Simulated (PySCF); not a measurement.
**Geometry relaxation of AlNH$_{3}$ (charge +3)**

The run: geometry relaxation of AlNH$_{3}$, charge +3. Method and program: PBE0-D3(BJ)/def2-TZVPD geometry optimisation, gas phase (PySCF 2.14.0).

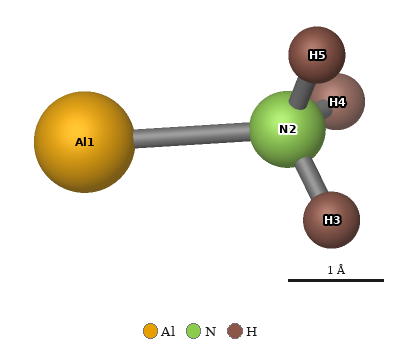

*The structure as given in the input (ball-and-stick view, seen at a tilt; atoms are numbered from 1 in the order of the input). Sticks mark near contacts.*

### Input
```
{"job": {"xc": "PBE0", "basis": "def2-TZVPD", "d3": "d3bj", "grid": 2, "kind": "geom", "shake": 0.01}, "charge": 3, "multiplicity": 1, "parts": [{"atoms": "0-0", "charge": 3, "multiplicity": 1}, {"atoms": "1-4", "charge": 0, "multiplicity": 1}]}
Al     0.255040    -0.514760    -0.355986
N      0.824318    -2.199872    -1.559117
H     -0.010224    -2.928703    -1.713254
H      1.202457    -1.909543    -2.577168
H      1.664479    -2.773642    -1.118719
```

The first line tells a small driver script what to run in PySCF; the rest is the geometry in Å.

Launch command:
```bash
OMP_NUM_THREADS=1 python <driver script> task.json out
```

### What the program printed
```
step   0  E = -297.18643978  max force = 0.034859
step   1  E = -297.20159791  max force = 0.012644
step   2  E = -297.20229539  max force = 0.005466
step   3  E = -297.20241010  max force = 0.001065
step   4  E = -297.20241810  max force = 0.000067
optimisation converged
```

### Trajectory as extended XYZ (Å, eV, eV/Å), 5 frames, from step=0 to step=4
```
5
Properties=species:S:1:pos:R:3:forces:R:3 step=0 energy=-8086.85493
Al    0.2550   -0.5148   -0.3560    0.4378  -1.3098  -0.9455
N     0.8243   -2.1999   -1.5591    0.5666  -1.0934  -1.0511
H    -0.0102   -2.9287   -1.7132    1.1414   1.4420   0.4277
H     1.2025   -1.9095   -2.5772   -0.8676  -0.0813   1.7925
H     1.6645   -2.7736   -1.1187   -1.2782   1.0426  -0.2237
5
Properties=species:S:1:pos:R:3:forces:R:3 step=1 energy=-8087.26741
Al    0.3307   -0.6429   -0.4525    0.1407  -0.3989  -0.2814
N     0.8343   -2.2023   -1.5636   -0.1920   0.5654   0.6502
H     0.0164   -2.8428   -1.6841   -0.2026  -0.2022  -0.0302
H     1.1412   -1.8928   -2.5113    0.1700   0.0803  -0.3279
H     1.6135   -2.7457   -1.1130    0.0839  -0.0447  -0.0107
5
Properties=species:S:1:pos:R:3:forces:R:3 step=2 energy=-8087.28639
Al    0.3413   -0.6711   -0.4712    0.0152  -0.0429  -0.0281
N     0.8285   -2.1926   -1.5553   -0.1171   0.2811   0.1593
H     0.0071   -2.8434   -1.6775    0.0634  -0.0554  -0.0576
H     1.1467   -1.8831   -2.5128    0.0146  -0.1082  -0.0051
H     1.6125   -2.7364   -1.1076    0.0239  -0.0746  -0.0686
5
Properties=species:S:1:pos:R:3:forces:R:3 step=3 energy=-8087.28951
Al    0.3421   -0.6727   -0.4719   -0.0055   0.0118   0.0083
N     0.8248   -2.1841   -1.5494   -0.0187   0.0548   0.0101
H     0.0112   -2.8446   -1.6797    0.0330  -0.0040  -0.0167
H     1.1474   -1.8886   -2.5109   -0.0104  -0.0377   0.0167
H     1.6106   -2.7366   -1.1125    0.0017  -0.0249  -0.0184
5
Properties=species:S:1:pos:R:3:forces:R:3 step=4 energy=-8087.28972
Al    0.3413   -0.6711   -0.4708    0.0004  -0.0024  -0.0019
N     0.8244   -2.1818   -1.5479    0.0025   0.0015  -0.0021
H     0.0136   -2.8447   -1.6810    0.0015   0.0015   0.0002
H     1.1468   -1.8910   -2.5103   -0.0027  -0.0005   0.0034
H     1.6100   -2.7379   -1.1144   -0.0017  -0.0001   0.0004
```

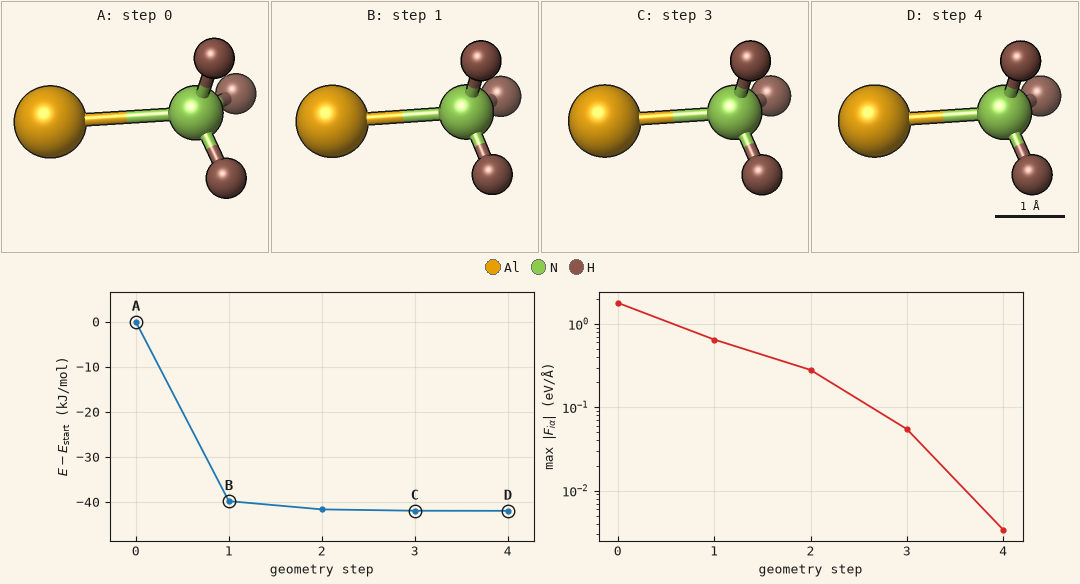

*Frames of the relaxation (ball-and-stick view, seen at a tilt) above the curves, on which the letters mark them (steps are counted from 0).*

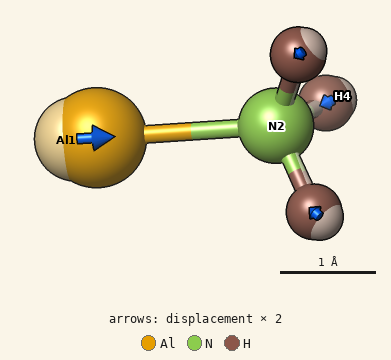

*Start (faint) and end (solid) with the displacements as blue arrows, magnified 2 times (ball-and-stick view, seen at a tilt). The two geometries are laid on each other by the best rigid fit.*

The energy falls by 42.0 kJ/mol in 4 geometry steps. The largest force component goes from 1.8 to 0.0034 eV/Å. The atom that moves furthest after the best rigid fit is Al1 (0.21 Å). Largest moves by element: Al 0.21 Å, H 0.09 Å, N 0.02 Å. Distances before and after: Al1–N2 2.147 → 1.917 Å, N2–H3 1.119 → 1.056 Å, N2–H5 1.109 → 1.056 Å. Among the angles that change: H4–N2–H5 103.8° → 107.0°. (Atoms are counted from 1 in the order of the input.)

### Key numbers

| quantity | value |
| --- | --- |
| outcome | converged |
| total energy | −297.202418 hartree |
| point group | C3v |
| hardware | 1 CPU thread, shared host |
| wall time | 17 s |
| peak memory | 0.42 GiB |

Hardware: one thread of Arm Neoverse N1. The machine was shared with other jobs.
